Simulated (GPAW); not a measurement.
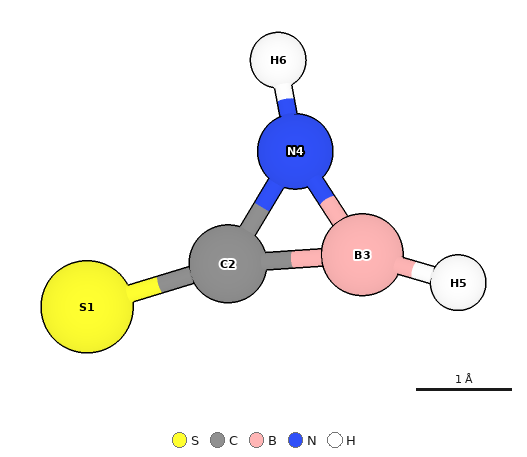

Fig. 1: The structure (ball-and-stick view, seen at a tilt; atoms are numbered from 1 in the order of the input). Bond lengths as drawn: B–C 1.51 Å, B–H 1.15 Å, B–N 1.39 Å, C–N 1.38 Å, C–S 1.61 Å and H–N 1.01 Å.

## Property calculation of CH2BNS

System: CH2BNS, SMILES S=C1BN1.
Method: PBE/real-space grid, RKS, scalar-relativistic datasets (GPAW 26.7.0).

The geometry comes from this level: GFN2-xTB.

The program's output
```
__  _  _
 | _ |_)|_||  |
 |__||  | ||/\| - 26.7.0

units:  Angstrom and eV
cores:  1
OpenMP: False

Versions:
  Python: 3.12.14
  ASE:    3.29.0
  Numpy:  2.5.5
  Scipy:  1.18.1
  Libxc:  7.0.0

        _gpaw.cpython-312-aarch64-linux-gnu.so

Input parameters:
  mode=FD(),
  h=0.25,
  maxiter=100,
  symmetry=Symmetry(point_group=False, time_reversal=False),
  xc=XC(name='PBE')

Diagonalizing LCAO Hamiltonian
Converting LCAO to fd mode
        .---------------------------.
       /|                           |
      / |                           |
     /  |                           |
    /   |                           |
   /    |                           |
  /     |                           |
 *      |                           |
 |      |                           |
 |      |        H                  |
 |      |        SN                 |
 |      |         C B               |
 |      |             H             |
 |      |                           |
 |      |                           |
 |      .---------------------------.
 |     /                           /
 |    /                           /
 |   /                           /
 |  /                           /
 | /                           /
 |/                           /
 *---------------------------*

Atoms  # Å, Bohr magnetons
|   | symbol |        x |        y |        z |    initial magnetic moments |
|---|--------|----------|----------|----------|-----------------------------|
| 0 |      S | 5.298700 | 4.500000 | 7.373900 | ( 0.0000,  0.0000,  0.0000) |
| 1 |      C | 5.599300 | 5.742700 | 6.399300 | ( 0.0000,  0.0000,  0.0000) |
| 2 |      B | 6.129800 | 6.697500 | 5.361600 | ( 0.0000,  0.0000,  0.0000) |
| 3 |      N | 5.153200 | 7.042800 | 6.281200 | ( 0.0000,  0.0000,  0.0000) |
| 4 |      H | 6.758700 | 7.126200 | 4.500000 | ( 0.0000,  0.0000,  0.0000) |
| 5 |      H | 4.500000 | 7.634000 | 6.764900 | ( 0.0000,  0.0000,  0.0000) |

Unit cell  # Å
| periodic |         x |         y |         z |   lengths |    angles |
|----------|-----------|-----------|-----------|-----------|-----------|
|       no | 11.258700 |  0.000000 |  0.000000 | 11.258700 | 90.000000 |
|       no |  0.000000 | 12.134000 |  0.000000 | 12.134000 | 90.000000 |
|       no |  0.000000 |  0.000000 | 11.873900 | 11.873900 | 90.000000 |

Number of symmetries: 1
Symmetry operations  # r_c * U_cc + t_c -> r_c
|   | kind |            matrix            |
|---|------|------------------------------|
| 0 |  E   |  1, 0, 0,  0, 1, 0,  0, 0, 1 |

BZ-sampling:
  Number of BZ points: 1
  Number of IBZ points: 1

  Monkhorst-Pack size: [1, 1, 1]
  Monkhorst-Pack shift: [0, 0, 0]

K-points  # in reciprocal-cell coordinates
|   |                                coordinates |     weight |
|---|--------------------------------------------|------------|
| 0 | (  0.00000000,   0.00000000,   0.00000000) | 1.00000000 |

Uniform wave function grid shape: (np.int64(43), np.int64(47), np.int64(47))
Spin-components: 1 (collinear spins)
Bands:           16
Projectors:      26
Spin-degeneracy: 2
Datatype:        float64

  Storage: CPU
  Wave functions: 12_158_336 bytes (12_158_336 per core)

Parallelization:
  kpt:    1
  domain: 1
  band:   1

Density:
  Valence electrons: 20.0
  Components: 1
  Grid points: [44 48 48]
  Charge: 0.0  # |e|

Potential:
  Grid points: [44 48 48]

species:
  S:
    name:    Sulfur
    Z:       16.0
    valence: 6
    core:    10
    charge:  0.0  # [|e|]
    file:    S.PBE.gz
    compensation charges:
      type: gauss
      rc: 0.24  # [Å]
      lmax: 2
    cutoffs:
      filter: 1.77  # [Å]
      core: 1.66  # [Å]
    projectors
    | kind |    occ | energy [eV] | rcut [Å] |
    |------|--------|-------------|----------|
    |   3s |  2.000 |     -17.254 |    0.974 |
    |   3p |  4.000 |      -7.008 |    0.979 |
    |    s |        |       9.957 |    0.974 |
    |    p |        |      20.203 |    0.979 |
    |    d |        |       0.000 |    0.900 |

    Using partial waves for S as LCAO basis

  C:
    name:    Carbon
    Z:       6.0
    valence: 4
    core:    2
    charge:  0.0  # [|e|]
    file:    C.PBE.gz
    compensation charges:
      type: gauss
      rc: 0.20  # [Å]
      lmax: 2
    cutoffs:
      filter: 1.14  # [Å]
      core: 1.14  # [Å]
    projectors
    | kind |    occ | energy [eV] | rcut [Å] |
    |------|--------|-------------|----------|
    |   2s |  2.000 |     -13.751 |    0.635 |
    |   2p |  2.000 |      -5.284 |    0.635 |
    |    s |        |      13.461 |    0.635 |
    |    p |        |      21.927 |    0.635 |
    |    d |        |       0.000 |    0.635 |

    Using partial waves for C as LCAO basis

  B:
    name:    Boron
    Z:       5.0
    valence: 3
    core:    2
    charge:  0.0  # [|e|]
    file:    B.PBE.gz
    compensation charges:
      type: gauss
      rc: 0.20  # [Å]
      lmax: 2
    cutoffs:
      filter: 1.14  # [Å]
      core: 1.38  # [Å]
    projectors
    | kind |    occ | energy [eV] | rcut [Å] |
    |------|--------|-------------|----------|
    |   2s |  2.000 |      -9.443 |    0.635 |
    |   2p |  1.000 |      -3.606 |    0.635 |
    |    s |        |      17.768 |    0.635 |
    |    p |        |      23.605 |    0.635 |
    |    d |        |       0.000 |    0.635 |

    Using partial waves for B as LCAO basis

  N:
    name:    Nitrogen
    Z:       7.0
    valence: 5
    core:    2
    charge:  0.0  # [|e|]
    file:    N.PBE.gz
    compensation charges:
      type: gauss
      rc: 0.18  # [Å]
      lmax: 2
    cutoffs:
      filter: 1.11  # [Å]
      core: 0.96  # [Å]
    projectors
    | kind |    occ | energy [eV] | rcut [Å] |
    |------|--------|-------------|----------|
    |   2s |  2.000 |     -18.583 |    0.603 |
    |   2p |  3.000 |      -7.089 |    0.529 |
    |    s |        |       8.629 |    0.603 |
    |    p |        |      20.123 |    0.529 |
    |    d |        |       0.000 |    0.577 |

    Using partial waves for N as LCAO basis

  H:
    name:    Hydrogen
    Z:       1.0
    valence: 1
    core:    0
    charge:  0.0  # [|e|]
    file:    H.PBE.gz
    compensation charges:
      type: gauss
      rc: 0.15  # [Å]
      lmax: 2
    cutoffs:
      filter: 0.85  # [Å]
      core: 0.53  # [Å]
    projectors
    | kind |    occ | energy [eV] | rcut [Å] |
    |------|--------|-------------|----------|
    |   1s |  1.000 |      -6.494 |    0.476 |
    |    s |        |      20.717 |    0.476 |
    |    p |        |       0.000 |    0.476 |

    Using partial waves for H as LCAO basis

Reference energy: -14061.439409  # eV

eigensolver:
  PPCG
  Converge bands: occupied
  niter=2

density mixing:
  MSR1-Mixer
  Pratt-step length: 0.05
  Maximum mixing coefficient: 0.75
  Old densities: 10
  SVD Regularization: 0.005
  Good broyden scale: 1.0
  Trust region scale: 1.0
  Backstep threshold: 4.0
  History deletion threshold: 6.0
  Fourier metric: weight=20.0, sigma=0.015

occupation numbers:
  # Zero width

FastPoissonSolver using
    Stencil: 6*3+1=19 point O(h^6) finite-difference Laplacian
    FFT axes: []
    FST axes: [np.int64(0), np.int64(1), np.int64(2)]

xc functional:
  name: PBE with 2 nearest neighbor stencil
interpolation: tri-quintic # 5. degree polynomial

Initialization done in: 0.912 s

convergence criteria:
- Maximum [total energy] change in last 3 cyles: 0.0005 eV / valence electron
- Maximum integral of absolute [dens]ity change: 0.0001 electrons / valence electron
- Maximum integral of absolute [eigenst]ate change: 4e-08 eV^2 / valence electron
maximum number of iterations: 100

SCF iterations
|iter     |     time |      energy | eigst |  dens |
|---------|----------|-------------|-------|-------|
|iter:   1| 00:00:01 |  -36.043919 | +1.08 |       |
|iter:   2| 00:00:02 |  -35.678198 | +0.05 | -0.69 |
|iter:   3| 00:00:02 |  -33.283041 | +0.03 | -0.73 |
|iter:   4| 00:00:03 |  -33.152297 | -0.35 | -1.19 |
|iter:   5| 00:00:03 |  -33.156780 | -1.28 | -1.64 |
|iter:   6| 00:00:04 |  -33.156215c| -1.93 | -1.97 |
|iter:   7| 00:00:05 |  -33.156586c| -2.71 | -2.49 |
|iter:   8| 00:00:05 |  -33.156624c| -3.47 | -2.94 |
|iter:   9| 00:00:06 |  -33.156634c| -4.12 | -3.44 |
|iter:  10| 00:00:06 |  -33.156636c| -4.81 | -3.81 |
|iter:  11| 00:00:07 |  -33.156636c| -5.33 | -4.26c|
|iter:  12| 00:00:07 |  -33.156636c| -6.00 | -4.72c|
|iter:  13| 00:00:08 |  -33.156636c| -6.55 | -5.06c|
|iter:  14| 00:00:08 |  -33.156636c| -7.16 | -5.30c|
|iter:  15| 00:00:09 |  -33.156636c| -7.51c| -5.76c|

Converged in 15 steps
SCF loop duration: 7.982 s (0.532 s/step)
Energy contributions relative to reference atoms: (reference = -14061.439409)

Energy contributions:
  Kinetic:          39.220568
  Coulomb:         -41.694237
  Zero:              2.155640
  External:          0.000000
  Xc:              -32.838607
  Entropy:           0.000000
  Spinorbit:         0.000000
  ----------------------------
  Free energy:     -33.156636
  Extrapolated:    -33.156636

dipole moment: (-0.076808, 0.766728, -0.280644)  # |e|*Ang

Fermi level: -3.901
Eigenvalues  # (at kpt = [0.000, 0.000, 0.000])
| band index |      eig [eV] | occ [0-2] |
|------------|---------------|-----------|
|          0 |       -24.847 |     2.000 |
|        ... |               |           |
|          2 |       -16.908 |     2.000 |
|          3 |       -12.660 |     2.000 |
|          4 |       -11.100 |     2.000 |
|          5 |       -10.689 |     2.000 |
|          6 |        -9.719 |     2.000 |
|          7 |        -8.670 |     2.000 |
|          8 |        -6.530 |     2.000 |
|          9 |        -5.072 |     2.000 |
|         10 |        -2.729 |     0.000 |
|         11 |        -1.439 |     0.000 |
|         12 |        -0.623 |     0.000 |
|         13 |         0.224 |     0.000 |
|         14 |         0.484 |     0.000 |
|         15 |         0.762 |     0.000 |

Gap: 2.342 eV
Transition (v -> c):
  (s=0, k=0, n=9, [0.00, 0.00, 0.00]) -> (s=0, k=0, n=10, [0.00, 0.00, 0.00])
No difference between direct/indirect transitions
vacuum-level: 0.000  # V
Energy: -33.15664 eV

Forces  # eV/Ang
|        x |        y |        z |
|----------|----------|----------|
| -0.06395 | -0.45888 |  0.26653 |  # S    0
|  1.01227 |  1.20411 |  1.09320 |  # C    1
| -0.20547 | -0.15418 |  0.55055 |  # B    2
|  5.01117 | -3.50201 | -2.55051 |  # N    3
|  0.05748 |  0.72405 | -0.45492 |  # H    4
|  0.11741 |  0.72474 |  0.05481 |  # H    5

Force computation time: 0.026  # s
Forces (eV/Ang)
S    -0.0639   -0.4589    0.2665
C     1.0123    1.2041    1.0932
B    -0.2055   -0.1542    0.5505
N     5.0112   -3.5020   -2.5505
H     0.0575    0.7241   -0.4549
H     0.1174    0.7247    0.0548
Dipole                  3.939 D
HOMO                    -5.072 eV
LUMO                    -2.729 eV
Gap = 2.342 eV
```

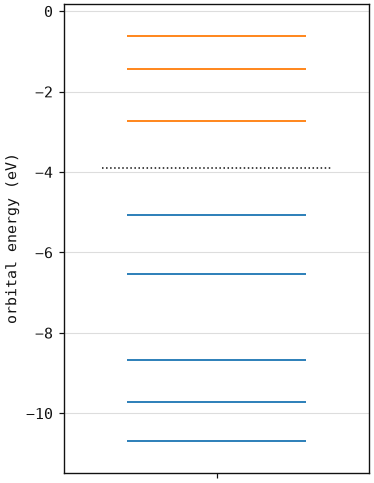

Fig. 2: Orbital energies near the frontier; the dotted line parts filled from empty levels, and levels within 0.02 eV of each other stand side by side. Highest filled −5.07 eV, lowest empty −2.73 eV, 2.34 eV apart.

This output came from the following input.

The input (ch2bns.py)
```python
import numpy as np
from ase.io import read
from ase.units import Debye
from gpaw import GPAW

atoms = read('ch2bns.sdf')
atoms.center(vacuum=4.5)

gpaw_calc = GPAW(mode='fd', h=0.25, xc='PBE', maxiter=100, symmetry='off', txt='-')
atoms.calc = gpaw_calc

energy = atoms.get_potential_energy()
print(f'Energy: {energy:.5f} eV')
forces = atoms.get_forces()
print('Forces (eV/Ang)')
for symbol, f in zip(atoms.symbols, forces):
    print(f'{symbol:2} {f[0]:9.4f} {f[1]:9.4f} {f[2]:9.4f}')
dipole = atoms.get_dipole_moment() / Debye
print(f'Dipole                  {np.linalg.norm(dipole):.3f} D')
homo, lumo = gpaw_calc.get_homo_lumo()
print(f'HOMO                    {homo:.3f} eV')
print(f'LUMO                    {lumo:.3f} eV')
print(f'Gap = {lumo - homo:.3f} eV')
```

File ch2bns.sdf
```

     RDKit          3D

  6  6  0  0  0  0  0  0  0  0999 V2000
   -0.2746   -1.9572    1.2604 S   0  0  0  0  0  0  0  0  0  0  0  0
    0.0260   -0.7145    0.2858 C   0  0  0  0  0  0  0  0  0  0  0  0
    0.5565    0.2403   -0.7519 B   0  0  0  0  0  0  0  0  0  0  0  0
   -0.4201    0.5856    0.1677 N   0  0  0  0  0  0  0  0  0  0  0  0
    1.1854    0.6690   -1.6135 H   0  0  0  0  0  0  0  0  0  0  0  0
   -1.0733    1.1768    0.6514 H   0  0  0  0  0  0  0  0  0  0  0  0
  2  1  2  0
  3  2  1  0
  4  3  1  0
  4  2  1  0
  5  3  1  0
  6  4  1  0
M  END
$$$$
```

Command:
```bash
python3 ch2bns.py
```

Key numbers

- outcome: converged
- energy relative to the program's reference atoms: −33.1566 eV
- largest force: 6.624 eV/Å
- HOMO: −5.07 eV
- LUMO: −2.73 eV
- dipole moment: 3.94 D
- hardware: 1 thread of Arm Neoverse V1, 24 GiB of memory available, shared host
- wall time: 9.6 s
- peak memory: 0.33 GiB

Notes

On so coarse a grid the energy depends on the position of the molecule, which gives spurious forces.
